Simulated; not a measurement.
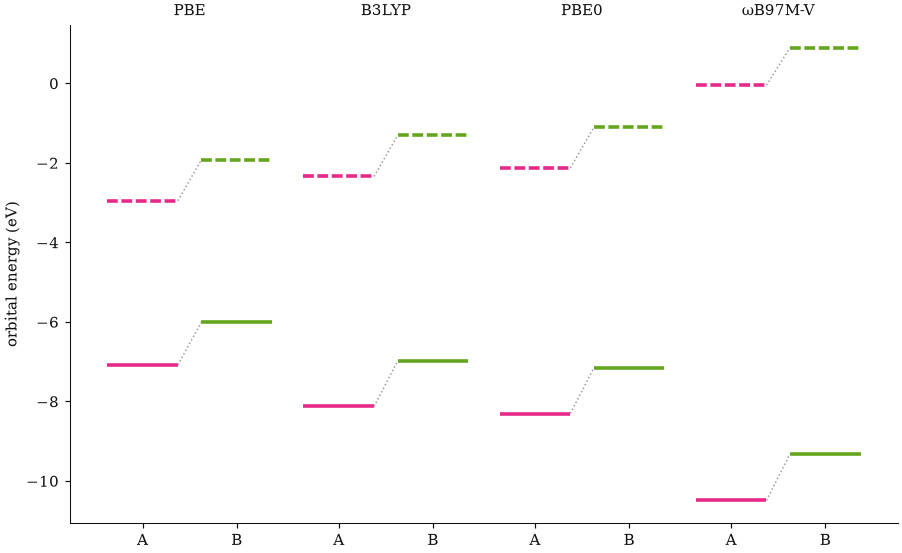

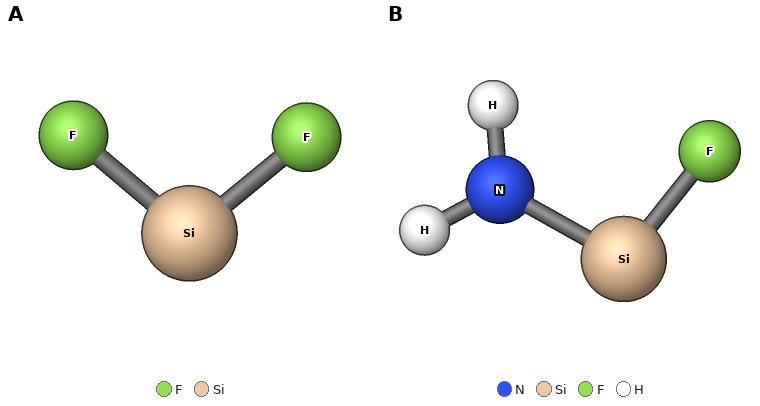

One change: A, SiF₂ (SMILES F[Si]F), becomes B, SiNH₂F (SMILES N[Si]F). F on Si is replaced by NH₂. HOMO (solid) and LUMO (dashed) computed in def2-TZVPP at PBE0-D4/def2-TZVP geometries, both minima by their frequencies, gas phase. Empty levels above zero depend strongly on the basis.

Question: What does the change do to HOMO and LUMO?

Answer: PBE: the HOMO rises by 1.08 eV, the LUMO rises by 1.03 eV, and the separation goes from 4.13 to 4.08 eV. B3LYP: the HOMO rises by 1.15 eV, the LUMO rises by 1.03 eV, and the separation goes from 5.79 to 5.68 eV. PBE0: the HOMO rises by 1.15 eV, the LUMO rises by 1.02 eV, and the separation goes from 6.18 to 6.05 eV. ωB97M-V: the HOMO rises by 1.17 eV, the LUMO rises by 0.94 eV, and the separation goes from 10.44 to 10.21 eV.

Question: Do the functionals agree on the effect?

Answer: They agree on the direction for both levels; the HOMO shift lies between 1.08 and 1.17 eV and the LUMO shift between 0.94 and 1.03 eV, while the separations themselves differ by up to 6.3 eV between functionals.
